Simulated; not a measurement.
# The band structure of 1T-SnS₂ bilayer in an electric field

1T-SnS₂ bilayer; a = 3.667 Å in the plane. A PBE calculation by the program (a plane-wave cutoff of 420 eV and 18 × 18 × 1 k-points). The field stands at right angles to the layer. Each panel has its zero at its own valence-band top.

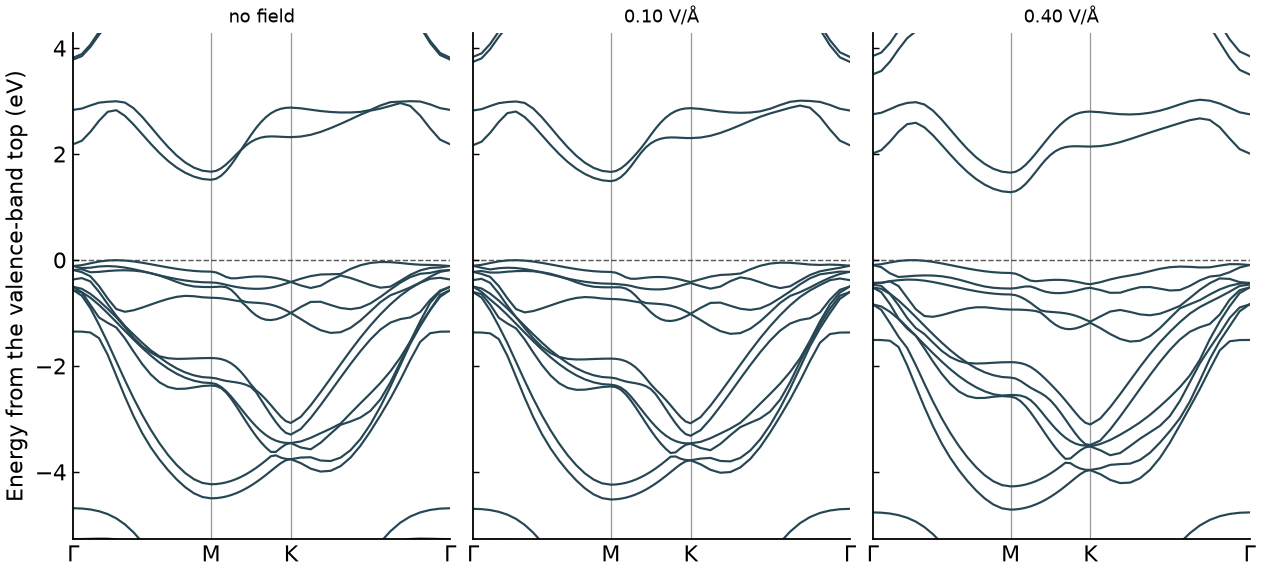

```
   field  gap on the path (eV)  smallest vertical gap (eV)                                     valence top  conduction bottom
no field                  1.52                        1.73  between Γ and M (about 31 % of the way from Γ)                  M
0.10 V/Å                  1.49                        1.71  between Γ and M (about 31 % of the way from Γ)                  M
0.40 V/Å                  1.28                        1.52  between Γ and M (about 31 % of the way from Γ)                  M
```

The gap on this path is largest with no field, 1.52 eV, and smallest with 0.40 V/Å, 1.28 eV. Gaps from PBE tend to fall short of measured ones, often by a third or more. Spin–orbit coupling is left out.

Run times and hardware (PBE-D3(BJ), SnS2, 6 atoms, k-mesh 18×18×1, cutoff 420 eV), all on 4 threads of Arm Neoverse V1, shared host:

| run | runs | wall time |
| --- | --- | --- |
| SCF, bands and DOS | 1 | 20 s |
| SCF and bands | 2 | 20 to 21 s each |
